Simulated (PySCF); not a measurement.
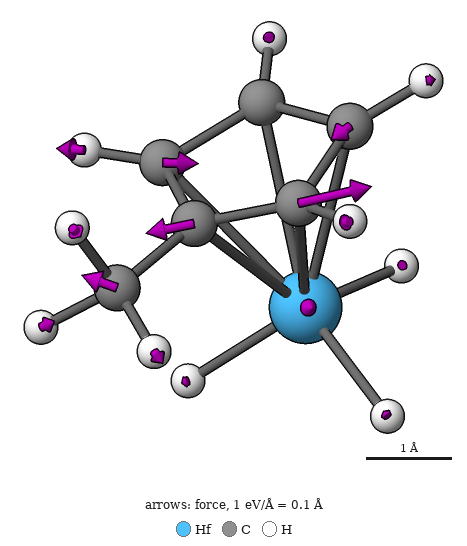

Starting geometry of C$_{6}$H$_{10}$Hf with the computed forces as purple arrows. Style: ball-and-stick. Shown from a free direction.

The start comes from GFN2-xTB. Its atoms were then displaced at random by about 0.03 Å.

These are results of PBE0-D3(BJ)/def2-SVP geometry optimisation, gas phase in PySCF 2.14.0, density-fitted response routines, not measurements. 

### Is this structure relaxed? If not, where do the atoms go?

It isn't relaxed: the largest force vector, on a C atom, is 9.30 eV/Å. The final displacements have little in common with the starting forces (cosine between the two patterns 0.27). The energy falls by 32.5 kcal/mol in 10 geometry steps. The atom that moves furthest after the best rigid fit is an H atom (0.32 Å). Largest moves by element: H 0.32 Å, Hf 0.18 Å, C 0.13 Å. Some distances before and after: C–C 1.296 → 1.421 Å, H–Hf 1.967 → 1.864 Å, C–Hf 2.587 → 2.485 Å, C–Hf 2.565 → 2.477 Å. Bond angles that change, for instance: Hf–C–H 130.6° → 117.4°, C–C–H 116.4° → 126.1°, Hf–C–H 128.2° → 119.1°.

The PBE0-D3(BJ)/def2-SVP geometry optimisation behind this (17 atoms in its input) took 7.1 min on one thread of Intel Xeon at 2.5 GHz, with a peak memory of 0.7 GiB. The host was shared with other jobs.
